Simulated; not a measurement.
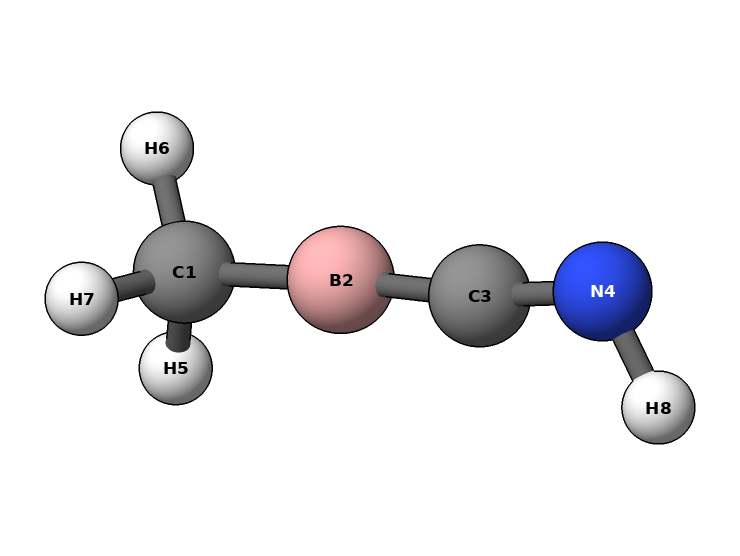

The questions are on Mulliken charges. The geometry was computed by an optimisation with PBE-D4/def2-SVP. No frequency run is at hand to confirm it as a minimum. Properties computed with RKS PBE-D4/def2-SVP.

List the Mulliken charges.

| atom | value (e) |
| --- | --- |
| C1 | −0.05 |
| B2 | −0.33 |
| C3 | 0.05 |
| N4 | −0.05 |
| H5 | 0.08 |
| H6 | 0.08 |
| H7 | 0.08 |
| H8 | 0.14 |

Mulliken values depend strongly on the basis set and can even reverse the polarity of a bond.

The run behind this (8 atoms in its input) took 9 s of wall time on 2 threads of Intel Xeon Platinum 8488C. The host was shared, so the time is rough. The program was a development build.
